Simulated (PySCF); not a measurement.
# Property calculation, with input and output: C3H4S

- system: C3H4S, SMILES CC=C=S
- method: HF/aug-cc-pVDZ, RHF (PySCF 2.14.0)

The geometry comes from this level: PBE0-D4/def2-TZVP.

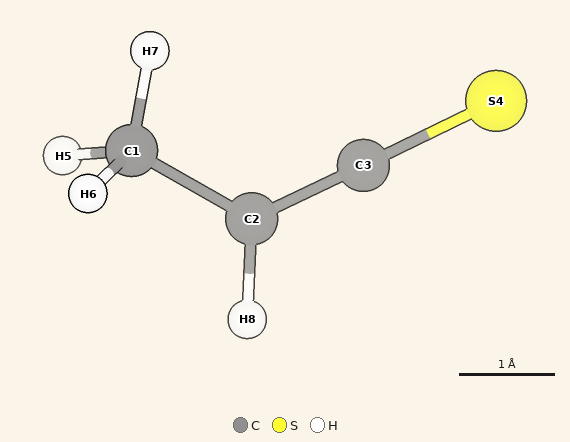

Figure 1. The input geometry (ball-and-stick view, seen at a tilt; atoms are numbered from 1 in the order of the input).

Input (calc.py):
```python
import numpy
from pyscf import gto, scf, lo

mol = gto.M(
    atom='''
C     -0.747954     1.698675    -0.364717
C     -0.419897    -0.996453     0.448999
C      1.687147    -2.260301     0.254924
S      4.208987    -3.749028     0.014740
H     -2.214381     1.852121    -1.812436
H     -1.317895     2.880321     1.231912
H      1.002311     2.460423    -1.137426
H     -2.024086    -1.994039     1.258558
''',
    max_memory=1860,
    unit='bohr',
    basis='aug-cc-pvdz',
    verbose=4,
)

calc0 = scf.RHF(mol)
calc0.conv_tol = 1e-10
calc0.kernel()
if not calc0.converged:
    calc0 = calc0.newton().run(calc0.mo_coeff, calc0.mo_occ)

e_final = calc0.e_tot
print('E(%s) = %.9f' % ('HF', e_final))
calc0.analyze()
quad = calc0.quad_moment()
occ = calc0.mo_coeff[:, calc0.mo_occ > 0]
iaos = lo.vec_lowdin(lo.iao.iao(mol, occ), calc0.get_ovlp())
c = iaos.T @ calc0.get_ovlp() @ occ
pop_iao, q_iao = scf.hf.mulliken_pop(lo.iao.reference_mol(mol), (c * calc0.mo_occ[calc0.mo_occ > 0]) @ c.T, numpy.eye(c.shape[0]), verbose=0)
print('IAO charges', numpy.round(q_iao, 4))
```

Launch command:
```bash
OMP_NUM_THREADS=1 python calc.py
```

What the program printed:
```
PySCF version 2.14.0

[INPUT] num. atoms = 8
[INPUT] num. electrons = 38
[INPUT] charge = 0
[INPUT] spin (= nelec alpha-beta = 2S) = 0
[INPUT] symmetry False subgroup None
[INPUT] Mole.unit = bohr
[INPUT] Symbol           X                Y                Z      unit          X                Y                Z       unit  Magmom
[INPUT]  1 C     -0.395800211616   0.898900098760  -0.192999924835 AA   -0.747954000000   1.698675000000  -0.364717000000 Bohr   0.0
[INPUT]  2 C     -0.222199923334  -0.527300219353   0.237600038526 AA   -0.419897000000  -0.996453000000   0.448999000000 Bohr   0.0
[INPUT]  3 C      0.892799743872  -1.196099779020   0.134899971317 AA    1.687147000000  -2.260301000000   0.254924000000 Bohr   0.0
[INPUT]  4 S      2.227300001459  -1.983900180701   0.007800072089 AA    4.208987000000  -3.749028000000   0.014740000000 Bohr   0.0
[INPUT]  5 H     -1.171799961494   0.980100225066  -0.959099827451 AA   -2.214381000000   1.852121000000  -1.812436000000 Bohr   0.0
[INPUT]  6 H     -0.697400000385   1.524200233334   0.651899756259 AA   -1.317895000000   2.880321000000   1.231912000000 Bohr   0.0
[INPUT]  7 H      0.530400139454   1.301999780823  -0.601899918308 AA    1.002311000000   2.460423000000  -1.137426000000 Bohr   0.0
[INPUT]  8 H     -1.071100184142  -1.055199996486   0.666000212221 AA   -2.024086000000  -1.994039000000   1.258558000000 Bohr   0.0

nuclear repulsion = 130.520183496228
number of shells = 52
number of NR pGTOs = 199
number of NR cGTOs = 132
basis = aug-cc-pvdz
ecp = {}

******** <class 'pyscf.scf.hf.RHF'> ********
method = RHF
initial guess = minao
damping factor = 0
level_shift factor = 0
DIIS = <class 'pyscf.scf.diis.CDIIS'>
diis_start_cycle = 1
diis_space = 8
diis_damp = 0
SCF conv_tol = 1e-10
SCF conv_tol_grad = None
SCF max_cycles = 50
direct_scf = True
direct_scf_tol = 1e-13
Set gradient conv threshold to 1e-05
Initial guess from minao.
init E= -514.171415728931
  HOMO = -0.194794620028042  LUMO = -0.0335434665135339  gap/eV = 4.38787
cycle= 1 E= -513.361564597046  delta_E= 0.81  |g|= 0.416  |ddm|=  4.1
  HOMO = -0.329238842820312  LUMO = 0.00998130067890202  gap/eV = 9.23065
cycle= 2 E= -513.403541707787  delta_E= -0.042  |g|= 0.276  |ddm|= 0.975
  HOMO = -0.312155592291811  LUMO = 0.030635764659463  gap/eV = 9.32783
cycle= 3 E= -513.425201610712  delta_E= -0.0217  |g|= 0.0618  |ddm|= 0.586
  HOMO = -0.313293144757201  LUMO = 0.0314967708289386  gap/eV = 9.38221
cycle= 4 E= -513.427013632172  delta_E= -0.00181  |g|= 0.0131  |ddm|= 0.149
  HOMO = -0.314862357255131  LUMO = 0.0310992454031616  gap/eV = 9.41409
cycle= 5 E= -513.427150280382  delta_E= -0.000137  |g|= 0.00599  |ddm|= 0.0386
  HOMO = -0.315215225429494  LUMO = 0.0310211397813283  gap/eV = 9.42157
cycle= 6 E= -513.427199620401  delta_E= -4.93e-05  |g|= 0.00279  |ddm|= 0.0265
  HOMO = -0.315200791623059  LUMO = 0.0310238160662615  gap/eV = 9.42125
cycle= 7 E= -513.427209592896  delta_E= -9.97e-06  |g|= 0.000923  |ddm|= 0.0153
  HOMO = -0.31523313271125  LUMO = 0.0310394286162543  gap/eV = 9.42256
cycle= 8 E= -513.427210459716  delta_E= -8.67e-07  |g|= 0.000399  |ddm|= 0.00407
  HOMO = -0.315249073352014  LUMO = 0.0310353529087677  gap/eV = 9.42288
cycle= 9 E= -513.427210574996  delta_E= -1.15e-07  |g|= 0.000141  |ddm|= 0.00209
  HOMO = -0.315240219275366  LUMO = 0.0310403162119268  gap/eV = 9.42277
cycle= 10 E= -513.427210590113  delta_E= -1.51e-08  |g|= 4.51e-05  |ddm|= 0.00074
  HOMO = -0.315246614978889  LUMO = 0.0310414505093104  gap/eV = 9.42298
cycle= 11 E= -513.42721059249  delta_E= -2.38e-09  |g|= 1.29e-05  |ddm|= 0.000284
  HOMO = -0.315247197937528  LUMO = 0.0310420697386991  gap/eV = 9.42301
cycle= 12 E= -513.427210592653  delta_E= -1.63e-10  |g|= 3.34e-06  |ddm|= 5.96e-05
  HOMO = -0.315247488621524  LUMO = 0.0310421497506304  gap/eV = 9.42302
cycle= 13 E= -513.427210592659  delta_E= -6.14e-12  |g|= 1.18e-06  |ddm|= 1.59e-05
  HOMO = -0.315247582849252  LUMO = 0.0310421916342145  gap/eV = 9.42302
```

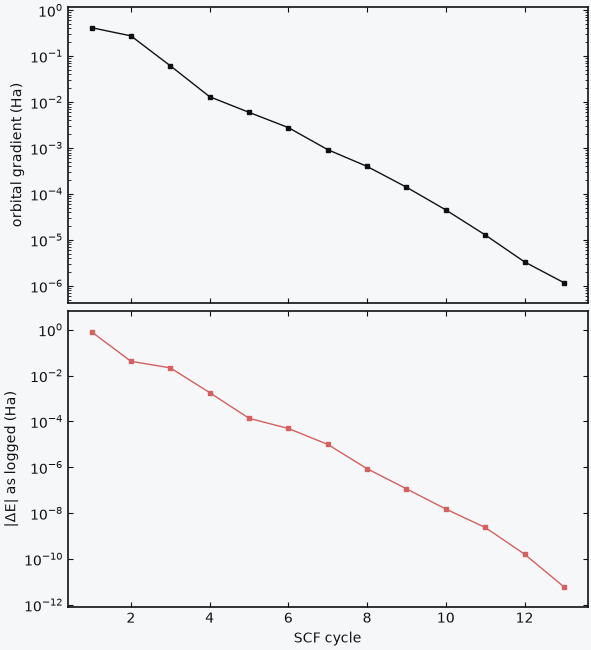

Figure 2. Convergence of the self-consistent field: orbital gradient and size of the energy change against the SCF cycle. The residual falls at every step.

```
Extra cycle  E= -513.427210592663  delta_E= -3.87e-12  |g|= 6.62e-07  |ddm|= 2.96e-06
converged SCF energy = -513.427210592663
E(HF) = -513.427210593
**** SCF Summaries ****
Total Energy =                        -513.427210592663187
Nuclear Repulsion Energy =             130.520183496227730
One-electron Energy =                 -963.782100541853310
Two-electron Energy =                  319.834706452962450
Two-electron Coulomb Energy =          361.801574568137710
DFT Exchange-Correlation Energy =      -41.966868115175259
HOMO-LUMO gap [eV] =                     9.423024728248359
**** MO energy ****
MO #1   energy= -91.9674925681416  occ= 2
MO #2   energy= -11.335968595869   occ= 2
MO #3   energy= -11.2593779349772  occ= 2
MO #4   energy= -11.2534528398203  occ= 2
MO #5   energy= -8.97098768000647  occ= 2
MO #6   energy= -6.65325811038841  occ= 2
MO #7   energy= -6.65086676352034  occ= 2
MO #8   energy= -6.64900877104044  occ= 2
MO #9   energy= -1.1240942062917   occ= 2
MO #10  energy= -1.03113239920213  occ= 2
MO #11  energy= -0.917950870290839 occ= 2
MO #12  energy= -0.703536693622677 occ= 2
MO #13  energy= -0.608894209692892 occ= 2
MO #14  energy= -0.590672864408097 occ= 2
MO #15  energy= -0.576748620285878 occ= 2
MO #16  energy= -0.541596522816748 occ= 2
MO #17  energy= -0.486280969315194 occ= 2
MO #18  energy= -0.419775886383561 occ= 2
MO #19  energy= -0.315247582849252 occ= 2
MO #20  energy= 0.0310421916342145 occ= 0
MO #21  energy= 0.0474376593519192 occ= 0
MO #22  energy= 0.0559976170044521 occ= 0
MO #23  energy= 0.0566630314783575 occ= 0
MO #24  energy= 0.0662611458078834 occ= 0
MO #25  energy= 0.0790105757627417 occ= 0
MO #26  energy= 0.104527826601766  occ= 0
MO #27  energy= 0.109771848831993  occ= 0
MO #28  energy= 0.115409747579199  occ= 0
MO #29  energy= 0.135410796271669  occ= 0
MO #30  energy= 0.151160939641496  occ= 0
MO #31  energy= 0.158492242852065  occ= 0
MO #32  energy= 0.162219419801998  occ= 0
MO #33  energy= 0.165410566561589  occ= 0
MO #34  energy= 0.175857792573953  occ= 0
MO #35  energy= 0.177687520189433  occ= 0
MO #36  energy= 0.190274896454331  occ= 0
MO #37  energy= 0.20730594874184   occ= 0
MO #38  energy= 0.213434613522155  occ= 0
MO #39  energy= 0.217318325187488  occ= 0
MO #40  energy= 0.258057652091089  occ= 0
MO #41  energy= 0.264486246645246  occ= 0
MO #42  energy= 0.296292199222699  occ= 0
MO #43  energy= 0.296926408229397  occ= 0
MO #44  energy= 0.328054260614052  occ= 0
MO #45  energy= 0.354911986804144  occ= 0
MO #46  energy= 0.358216387406861  occ= 0
MO #47  energy= 0.377064072935441  occ= 0
MO #48  energy= 0.397563786750059  occ= 0
MO #49  energy= 0.402527255362794  occ= 0
MO #50  energy= 0.419396089548558  occ= 0
MO #51  energy= 0.431891478792661  occ= 0
MO #52  energy= 0.432857430784509  occ= 0
MO #53  energy= 0.456586571604506  occ= 0
MO #54  energy= 0.476761484979432  occ= 0
MO #55  energy= 0.497338770464128  occ= 0
MO #56  energy= 0.524390965788606  occ= 0
MO #57  energy= 0.524480004255605  occ= 0
MO #58  energy= 0.534029833022382  occ= 0
MO #59  energy= 0.558273281858854  occ= 0
MO #60  energy= 0.563527709547494  occ= 0
MO #61  energy= 0.581627815745358  occ= 0
MO #62  energy= 0.594773913026643  occ= 0
MO #63  energy= 0.600087481571692  occ= 0
MO #64  energy= 0.632893626987099  occ= 0
MO #65  energy= 0.63614991661406   occ= 0
MO #66  energy= 0.639080472781023  occ= 0
MO #67  energy= 0.654136824601993  occ= 0
MO #68  energy= 0.667047996862443  occ= 0
MO #69  energy= 0.714869971483547  occ= 0
MO #70  energy= 0.725227950601127  occ= 0
MO #71  energy= 0.753326997720018  occ= 0
MO #72  energy= 0.762816525840435  occ= 0
MO #73  energy= 0.780230321403933  occ= 0
MO #74  energy= 0.789147749472929  occ= 0
MO #75  energy= 0.795922381248968  occ= 0
MO #76  energy= 0.819956079940743  occ= 0
MO #77  energy= 0.830483829268956  occ= 0
MO #78  energy= 0.848756042463263  occ= 0
MO #79  energy= 0.873622839717136  occ= 0
MO #80  energy= 0.908766516426216  occ= 0
MO #81  energy= 0.961984611125862  occ= 0
MO #82  energy= 0.967658686780438  occ= 0
MO #83  energy= 1.00249999887989   occ= 0
MO #84  energy= 1.03690988466627   occ= 0
MO #85  energy= 1.09752119714312   occ= 0
MO #86  energy= 1.11163691362638   occ= 0
MO #87  energy= 1.11754971551528   occ= 0
MO #88  energy= 1.13704415763921   occ= 0
MO #89  energy= 1.15640499553203   occ= 0
MO #90  energy= 1.15899147551626   occ= 0
MO #91  energy= 1.16360515294762   occ= 0
MO #92  energy= 1.17906475581297   occ= 0
MO #93  energy= 1.28744554450991   occ= 0
MO #94  energy= 1.3093679655257    occ= 0
MO #95  energy= 1.36355538022841   occ= 0
MO #96  energy= 1.41592387681204   occ= 0
MO #97  energy= 1.43382144696627   occ= 0
MO #98  energy= 1.44781740166705   occ= 0
MO #99  energy= 1.50923006925887   occ= 0
MO #100 energy= 1.5906006600949    occ= 0
MO #101 energy= 1.62427871212743   occ= 0
MO #102 energy= 1.65993394658124   occ= 0
MO #103 energy= 1.69928268672236   occ= 0
MO #104 energy= 1.70804006794297   occ= 0
MO #105 energy= 1.77954797539289   occ= 0
MO #106 energy= 1.78883097907706   occ= 0
MO #107 energy= 1.84352199989479   occ= 0
MO #108 energy= 1.87723000810757   occ= 0
MO #109 energy= 1.88364607130319   occ= 0
MO #110 energy= 1.92805717572283   occ= 0
MO #111 energy= 1.97317650233523   occ= 0
MO #112 energy= 2.03863575243502   occ= 0
MO #113 energy= 2.06598539203294   occ= 0
MO #114 energy= 2.08061282290157   occ= 0
MO #115 energy= 2.16197274214536   occ= 0
MO #116 energy= 2.18050387868098   occ= 0
MO #117 energy= 2.2549249858303    occ= 0
MO #118 energy= 2.33185523879207   occ= 0
MO #119 energy= 2.3500749197534    occ= 0
MO #120 energy= 2.38406531950003   occ= 0
MO #121 energy= 2.40039181020137   occ= 0
MO #122 energy= 2.44267542847111   occ= 0
MO #123 energy= 2.53452920914448   occ= 0
MO #124 energy= 2.65330452928765   occ= 0
MO #125 energy= 2.68344867263958   occ= 0
MO #126 energy= 2.81022301390656   occ= 0
MO #127 energy= 2.84931893333288   occ= 0
MO #128 energy= 2.97264062463405   occ= 0
MO #129 energy= 2.99091220303904   occ= 0
MO #130 energy= 3.07846218443353   occ= 0
MO #131 energy= 3.18457612128974   occ= 0
MO #132 energy= 3.28933055209491   occ= 0
 ** Mulliken pop on meta-lowdin orthogonal AOs  **
 ** Mulliken pop  **
pop of  0 C 1s            1.99999
pop of  0 C 2s            1.01482
pop of  0 C 3s            0.00344
pop of  0 C 4s            0.00053
pop of  0 C 2px           1.11152
pop of  0 C 2py           0.99380
pop of  0 C 2pz           1.09614
pop of  0 C 3px           0.00289
pop of  0 C 3py           0.00228
pop of  0 C 3pz           0.00208
pop of  0 C 4px           0.00062
pop of  0 C 4py           0.00123
pop of  0 C 4pz           0.00049
pop of  0 C 3dxy          0.00051
pop of  0 C 3dyz          0.00164
pop of  0 C 3dz^2         0.00092
pop of  0 C 3dxz          0.00128
pop of  0 C 3dx2-y2       0.00208
pop of  0 C 4dxy          0.00098
pop of  0 C 4dyz          0.00068
pop of  0 C 4dz^2         0.00033
pop of  0 C 4dxz          0.00094
pop of  0 C 4dx2-y2       0.00043
pop of  1 C 1s            1.99999
pop of  1 C 2s            0.96189
pop of  1 C 3s            0.00480
pop of  1 C 4s            0.00184
pop of  1 C 2px           1.05663
pop of  1 C 2py           1.04238
pop of  1 C 2pz           1.09634
pop of  1 C 3px           0.00496
pop of  1 C 3py           0.00340
pop of  1 C 3pz           0.00586
pop of  1 C 4px           0.00170
pop of  1 C 4py           0.00161
pop of  1 C 4pz           0.00048
pop of  1 C 3dxy          0.00153
pop of  1 C 3dyz          0.00196
pop of  1 C 3dz^2         0.00138
pop of  1 C 3dxz          0.00217
pop of  1 C 3dx2-y2       0.00188
pop of  1 C 4dxy          0.00105
pop of  1 C 4dyz          0.00033
pop of  1 C 4dz^2         0.00035
pop of  1 C 4dxz          0.00041
pop of  1 C 4dx2-y2       0.00014
pop of  2 C 1s            1.99998
pop of  2 C 2s            1.02986
pop of  2 C 3s            0.00682
pop of  2 C 4s            0.00123
pop of  2 C 2px           1.04954
pop of  2 C 2py           0.84792
pop of  2 C 2pz           0.99727
pop of  2 C 3px           0.00545
pop of  2 C 3py           0.00424
pop of  2 C 3pz           0.00230
pop of  2 C 4px           0.00095
pop of  2 C 4py           0.00070
pop of  2 C 4pz           0.00067
pop of  2 C 3dxy          0.00625
pop of  2 C 3dyz          0.00182
pop of  2 C 3dz^2         0.00236
pop of  2 C 3dxz          0.00544
pop of  2 C 3dx2-y2       0.00615
pop of  2 C 4dxy          0.00017
pop of  2 C 4dyz          0.00016
pop of  2 C 4dz^2         0.00008
pop of  2 C 4dxz          0.00032
pop of  2 C 4dx2-y2       0.00040
pop of  3 S 1s            2.00000
pop of  3 S 2s            1.99997
pop of  3 S 3s            1.73232
pop of  3 S 4s            0.00740
pop of  3 S 5s            0.00158
pop of  3 S 2px           1.99998
pop of  3 S 2py           1.99998
pop of  3 S 2pz           1.99999
pop of  3 S 3px           1.18455
pop of  3 S 3py           1.32535
pop of  3 S 3pz           1.73488
pop of  3 S 4px           0.00690
pop of  3 S 4py           0.00297
pop of  3 S 4pz           0.00383
pop of  3 S 5px           0.00149
pop of  3 S 5py           0.00067
pop of  3 S 5pz           0.00058
pop of  3 S 3dxy          0.01056
pop of  3 S 3dyz          0.00112
pop of  3 S 3dz^2         0.00405
pop of  3 S 3dxz          0.00413
pop of  3 S 3dx2-y2       0.01040
pop of  3 S 4dxy          0.00027
pop of  3 S 4dyz          0.00018
pop of  3 S 4dz^2         0.00011
pop of  3 S 4dxz          0.00050
pop of  3 S 4dx2-y2       0.00034
pop of  4 H 1s            0.88894
pop of  4 H 2s            0.00441
pop of  4 H 3s            0.00192
pop of  4 H 2px           0.00100
pop of  4 H 2py           0.00040
pop of  4 H 2pz           0.00118
pop of  4 H 3px           0.00044
pop of  4 H 3py           0.00077
pop of  4 H 3pz           0.00036
pop of  5 H 1s            0.88896
pop of  5 H 2s            0.00441
pop of  5 H 3s            0.00192
pop of  5 H 2px           0.00023
pop of  5 H 2py           0.00115
pop of  5 H 2pz           0.00120
pop of  5 H 3px           0.00061
pop of  5 H 3py           0.00069
pop of  5 H 3pz           0.00028
pop of  6 H 1s            0.88695
pop of  6 H 2s            0.00428
pop of  6 H 3s            0.00219
pop of  6 H 2px           0.00137
pop of  6 H 2py           0.00087
pop of  6 H 2pz           0.00043
pop of  6 H 3px           0.00025
pop of  6 H 3py           0.00083
pop of  6 H 3pz           0.00049
pop of  7 H 1s            0.85236
pop of  7 H 2s            0.00438
pop of  7 H 3s            0.00309
pop of  7 H 2px           0.00198
pop of  7 H 2py           0.00123
pop of  7 H 2pz           0.00143
pop of  7 H 3px           0.00074
pop of  7 H 3py           0.00078
pop of  7 H 3pz           0.00063
 ** Mulliken atomic charges  **
charge of    0C =     -0.23960
charge of    1C =     -0.19307
charge of    2C =      0.02990
charge of    3S =     -0.03409
charge of    4H =      0.10058
charge of    5H =      0.10056
charge of    6H =      0.10234
charge of    7H =      0.13338
Dipole moment(X, Y, Z, Debye): -1.79472,  1.34268,  0.07524
Traceless quadrupole moment (Debye*A):

IAO charges [-0.3497 -0.2397 -0.0068  0.0089  0.137   0.1369  0.1398  0.1738]
```

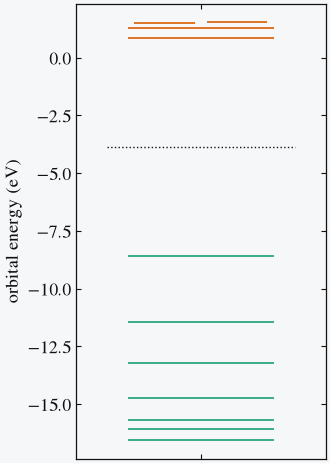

Figure 3. Orbital energies near the frontier; the dotted line parts filled from empty levels, and levels within 0.02 eV of each other stand side by side. Highest filled −8.58 eV, lowest empty 0.84 eV, 9.42 eV apart.

Key numbers:

| quantity | value |
| --- | --- |
| outcome | converged |
| total energy | −513.427211 hartree |
| basis functions | 132 |
| HOMO | −8.58 eV |
| LUMO | 0.84 eV |
| dipole moment | 2.24 D |
| hardware | 1 thread of Arm Neoverse V1, 24 GiB of memory available, shared host |
| wall time | 6.3 s |
| peak memory | 0.41 GiB |
